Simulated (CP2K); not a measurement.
# CH4N (methyl amino radical): UPBE/TZV2P-MOLOPT-PBE-GTH (core potential)

Aim: the energy change on altering one bond length of CH4N (methyl amino radical) at UPBE/TZV2P-MOLOPT-PBE-GTH (core potential), from 2 runs. 

Program for the calculation: CP2K 2026.2.

1 further run of the same task is left out (set aside as unsound or not needed).

## (1) The structure to begin with

CH4N: 6 atoms, total charge 0, spin state doublet. As SMILES, `C[NH]`. Geometry: relaxed at PBE0-D4/def2-TZVP.

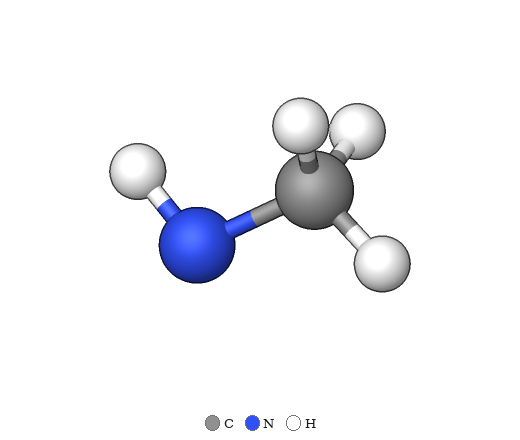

The structure, seen from a chosen angle (carbon grey, nitrogen blue, hydrogen white).

## (2) A single-point energy at UPBE/TZV2P-MOLOPT-PBE-GTH (core potential)

The input, gas.inp:

```
&GLOBAL
  PROJECT gas
  RUN_TYPE ENERGY
  PRINT_LEVEL MEDIUM
&END

&FORCE_EVAL
  METHOD QS
  &DFT
    BASIS_SET_FILE_NAME BASIS_MOLOPT_UZH
    POTENTIAL_FILE_NAME POTENTIAL_UZH
    MULTIPLICITY 2
    UNRESTRICTED_KOHN_SHAM T
    &QS
      METHOD GPW
      EPS_DEFAULT 1.0E-10
    &END
    &MGRID
      CUTOFF 400
      REL_CUTOFF 50
      NGRIDS 4
    &END
    &POISSON
      PERIODIC NONE
      POISSON_SOLVER MULTIPOLE
    &END
    &SCF
      SCF_GUESS ATOMIC
      EPS_SCF 1.0E-06
      MAX_SCF 40
      &OT
        MINIMIZER DIIS
        PRECONDITIONER FULL_ALL
      &END
      &OUTER_SCF
        EPS_SCF 1.0E-06
        MAX_SCF 10
      &END
    &END
    &XC
      &XC_FUNCTIONAL PBE
      &END
    &END
    &PRINT
      &MOMENTS
        PERIODIC F
        REFERENCE COM
        MAX_MOMENT 1
      &END
      &MO_CUBES
        NLUMO 3
        NHOMO -1
        WRITE_CUBE F
      &END
      &HIRSHFELD OFF
      &END
    &END
  &END
  &SUBSYS
    &CELL
      ABC 8.7 9.4 9.1
      PERIODIC NONE
    &END
    &COORD
      SCALED T
      C    0.47688506   0.46700000   0.47992857
      N    0.45204598   0.54108511   0.61506044
      H    0.45398851   0.53580851   0.38446703
      H    0.40277011   0.37359574   0.47263187
      H    0.59722989   0.43255319   0.46840110
      H    0.52535632   0.62640426   0.61553297
    &END
    &KIND C
      BASIS_SET TZV2P-MOLOPT-PBE-GTH-q4
      POTENTIAL GTH-PBE-q4
    &END
    &KIND N
      BASIS_SET TZV2P-MOLOPT-PBE-GTH-q5
      POTENTIAL GTH-PBE-q5
    &END
    &KIND H
      BASIS_SET TZV2P-MOLOPT-PBE-GTH-q1
      POTENTIAL GTH-PBE-q1
    &END
  &END
&END
```

Launch:

```bash
$ OMP_NUM_THREADS=1 cp2k.psmp -i gas.inp -o gas.out
```

Standard output:

```text
CP2K| version string:                                       CP2K version 2026.2
[...]
 GLOBAL| Method name                                                        CP2K
[...]
 GLOBAL| Run type                                                         ENERGY
[...]
 DFT| Spin unrestricted (spin-polarized) Kohn-Sham calculation               UKS
 DFT| Multiplicity                                                             2
[...]
 DFT| Charge                                                                   0
[...]
 FUNCTIONAL| PBE:
 QS| Method:                                                                 GPW
[...]
 QS| Density cutoff [a.u.]:                                                200.0
[...]
 QS| Relative density cutoff [a.u.]:                                        25.0
[...]
                             - Atoms:                                          6
[...]
                             - Spherical basis functions:                    114
[...]
 Number of electrons:                                                          7
[...]
     1 OT DIIS     0.15E+00    1.2     0.07866256       -16.5495471588 -1.65E+01
[...]
    21 OT DIIS     0.15E+00    1.3     0.00000084       -17.9454450401 -1.45E-09
  *** SCF run converged in    21 steps ***
[...]
  Overlap energy of the core charge distribution:               0.00000085915679
  Self energy of the core charge distribution:                -43.80444045978909
  Core Hamiltonian energy:                                     13.43075429728779
  Hartree energy:                                              18.10456060921081
  Exchange-correlation energy:                                 -5.67632034597711
  Total energy:                                               -17.94544504011081
[...]
                     Mulliken Population Analysis
 #  Atom  Element  Kind  Atomic population (alpha,beta) Net charge  Spin moment
       1     C        1         1.835561     1.889221     0.275218    -0.053660
       2     N        2         3.086771     2.173382    -0.260152     0.913389
       3     H        3         0.543639     0.474992    -0.018631     0.068646
       4     H        3         0.497425     0.493304     0.009271     0.004121
       5     H        3         0.542905     0.476335    -0.019240     0.066570
       6     H        3         0.493700     0.492766     0.013534     0.000933
 # Total charge and spin        7.000000     6.000000    -0.000000     1.000000
[...]
  Dipole moment [Debye]
    X=  0.1182559E+01 Y=  0.2583680E+00 Z= -0.1560137E+01  Total=      1.9746464
[...]
 WARNING : did not converge in ot_eigensolver
 number of iterations          299  exceeded maximum
 current gradient / target gradient   2.7349065753726751E-004  /    1.0000000000000001E-005
[...]
 WARNING : did not converge in ot_eigensolver
 number of iterations          299  exceeded maximum
 current gradient / target gradient   4.2731711590841544E-004  /    1.0000000000000001E-005
[...]
 HOMO - LUMO gap [eV] :    2.727401
 ENERGY| Total FORCE_EVAL ( QS ) energy [hartree]            -17.945445040110812
[...]
```

Run time: 30 s. Hardware: 1 thread of Arm Neoverse V2, shared host; peak memory 0.84 GiB.

## (3) The distorted shape, same level

The input, run.inp:

```
&GLOBAL
   PROJECT_NAME run
   RUN_TYPE ENERGY
   PRINT_LEVEL MEDIUM
&END GLOBAL

&FORCE_EVAL
   METHOD QS
   &DFT
      BASIS_SET_FILE_NAME BASIS_MOLOPT_UZH
      POTENTIAL_FILE_NAME POTENTIAL_UZH
      MULTIPLICITY 2
      UNRESTRICTED_KOHN_SHAM T
      &QS
         METHOD GPW
         EPS_DEFAULT 1.0E-10
      &END QS
      &MGRID
         CUTOFF 400
         REL_CUTOFF 50
         NGRIDS 4
      &END MGRID
      &POISSON
         PERIODIC NONE
         POISSON_SOLVER MULTIPOLE
      &END POISSON
      &SCF
         SCF_GUESS ATOMIC
         EPS_SCF 1.0E-06
         MAX_SCF 50
         &OT
            MINIMIZER DIIS
            PRECONDITIONER FULL_SINGLE_INVERSE
         &END OT
         &OUTER_SCF
            EPS_SCF 1.0E-06
            MAX_SCF 8
         &END OUTER_SCF
      &END SCF
      &XC
         &XC_FUNCTIONAL PBE
         &END XC_FUNCTIONAL
      &END XC
      &PRINT
         &MOMENTS
            PERIODIC F
            REFERENCE COM
            MAX_MOMENT 1
         &END MOMENTS
         &MO_CUBES
            NLUMO 5
            NHOMO -1
            WRITE_CUBE F
         &END MO_CUBES
         &HIRSHFELD OFF
         &END HIRSHFELD
      &END PRINT
   &END DFT
   &SUBSYS
      &CELL
         ABC 8.7 9.4 9.8
         PERIODIC NONE
      &END CELL
      &COORD
         C      0.091263    -0.790750     0.457673
         N     -0.124837    -0.094350     1.687373
         H     -0.267300     0.373500    -1.106000
         H     -0.553537    -1.668750     0.391273
         H      1.138263    -1.114550     0.352773
         H      0.512963     0.707650     1.691673
      &END COORD
      &TOPOLOGY
         &CENTER_COORDINATES
         &END CENTER_COORDINATES
      &END TOPOLOGY
      &KIND C
         BASIS_SET TZV2P-MOLOPT-PBE-GTH-q4
         POTENTIAL GTH-PBE-q4
      &END KIND
      &KIND N
         BASIS_SET TZV2P-MOLOPT-PBE-GTH-q5
         POTENTIAL GTH-PBE-q5
      &END KIND
      &KIND H
         BASIS_SET TZV2P-MOLOPT-PBE-GTH-q1
         POTENTIAL GTH-PBE-q1
      &END KIND
   &END SUBSYS
&END FORCE_EVAL
```

Launch:

```bash
$ OMP_NUM_THREADS=1 cp2k.psmp run.inp > run.out
```

Standard output:

```text
CP2K| version string:                                       CP2K version 2026.2
[...]
 GLOBAL| Method name                                                        CP2K
[...]
 GLOBAL| Run type                                                         ENERGY
[...]
 DFT| Spin unrestricted (spin-polarized) Kohn-Sham calculation               UKS
 DFT| Multiplicity                                                             2
[...]
 DFT| Charge                                                                   0
[...]
 FUNCTIONAL| PBE:
 QS| Method:                                                                 GPW
[...]
 QS| Density cutoff [a.u.]:                                                200.0
[...]
 QS| Relative density cutoff [a.u.]:                                        25.0
[...]
                             - Atoms:                                          6
[...]
                             - Spherical basis functions:                    114
[...]
 Number of electrons:                                                          7
[...]
     1 OT DIIS     0.80E-01    1.2     0.05680355       -16.2138911875 -1.62E+01
[...]
    50 OT DIIS     0.80E-01    1.3     0.00000098       -17.8506238311 -4.59E-10
  *** SCF run converged in    50 steps ***
[...]
  Overlap energy of the core charge distribution:               0.00000062167410
  Self energy of the core charge distribution:                -43.80444045978909
  Core Hamiltonian energy:                                     13.04043776471472
  Hartree energy:                                              18.42585574034736
  Exchange-correlation energy:                                 -5.51247749799866
  Total energy:                                               -17.85062383105158
[...]
                     Mulliken Population Analysis
 #  Atom  Element  Kind  Atomic population (alpha,beta) Net charge  Spin moment
       1     C        1         1.725633     2.051990     0.222377    -0.326357
       2     N        2         2.965957     2.315158    -0.281115     0.650798
       3     H        3         0.809565     0.194048    -0.003613     0.615518
       4     H        3         0.487688     0.477498     0.034814     0.010191
       5     H        3         0.522570     0.475200     0.002230     0.047369
       6     H        3         0.488587     0.486107     0.025306     0.002481
 # Total charge and spin        7.000000     6.000000     0.000000     1.000000
[...]
  Dipole moment [Debye]
    X=  0.1344049E+01 Y= -0.1700603E+00 Z= -0.8346296E+00  Total=      1.5912239
[...]
 HOMO - LUMO gap [eV] :    2.174608
 ENERGY| Total FORCE_EVAL ( QS ) energy [hartree]            -17.850623831051578
[...]
```

Wall time 66 s (1 thread of Arm Neoverse V2, shared host); peak memory 0.84 GiB.

## (4) What came out

At UPBE/TZV2P-MOLOPT-PBE-GTH (core potential):

| quantity | value |
| --- | --- |
| first shape: total energy | -17.94545 Eh |
| first shape: dipole moment | 1.97 D |
| first shape: HOMO energy (highest over α and β) | -6.13 eV |
| first shape: LUMO energy (lowest over α and β) | -3.40 eV |
| first shape: ⟨S²⟩ | 0.754 |
| distorted shape: total energy | -17.85062 Eh |
| distorted shape: dipole moment | 1.59 D |
| distorted shape: HOMO energy (highest over α and β) | -6.26 eV |
| distorted shape: LUMO energy (lowest over α and β) | -4.09 eV |
| distorted shape: ⟨S²⟩ | 0.831 |
| energy change with the C1–H3 bond stretched from 1.101 to 1.982 Å | 2.580 eV |

What this shows: With the C1–H3 bond stretched from 1.101 to 1.982 Å the energy rises by 2.58 eV (60 kcal/mol). The first shape isn't relaxed at this level, so the change isn't measured from a minimum.
